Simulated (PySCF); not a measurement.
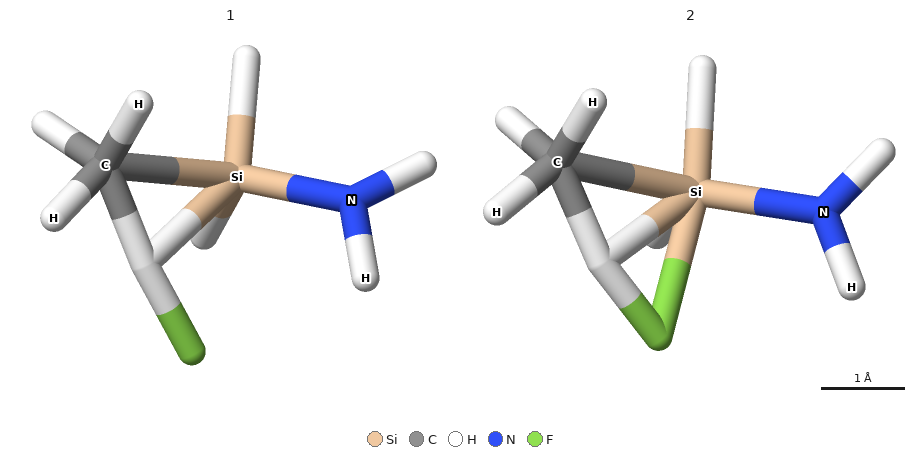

Two geometries of CH₈FNSi (coarse preliminary run), drawn at one scale. One is the start of a relaxation, the other its converged end. A stick model, seen at a tilt.

Computed with RKS PBE0-D4/def2-SVP, partitioned rational-function steps on a Bofill-updated Hessian (PySCF 2.14.0). 

Which one is relaxed?

Answer. Structure 2 is the relaxed one. The reaction that was planned forms Si1–F7, C2–H6 and breaks Si1–C2, H6–F7 (atoms numbered from 1 in input order). An H atom moves most after the best rigid fit: 0.39 Å. By element the largest moves are H 0.39 Å, N 0.26 Å, F 0.21 Å, Si 0.21 Å, C 0.10 Å. Among the contacts that change: F–Si 2.320 → 1.971 Å, H–Si 1.913 → 1.819 Å, F–H 1.263 → 1.204 Å, H–Si 1.452 → 1.490 Å. Bond angles that change, for instance: C–Si–N 106.7° → 120.8°, C–Si–H 97.8° → 87.9°, Si–C–H 63.6° → 58.3°. After 17 geometry steps the energy has fallen by 7.16 kcal/mol.

Time and hardware: the PySCF run behind this (12 atoms in its input) took 74 s on 4 threads of AMD EPYC 9R45. The host was shared with other jobs.
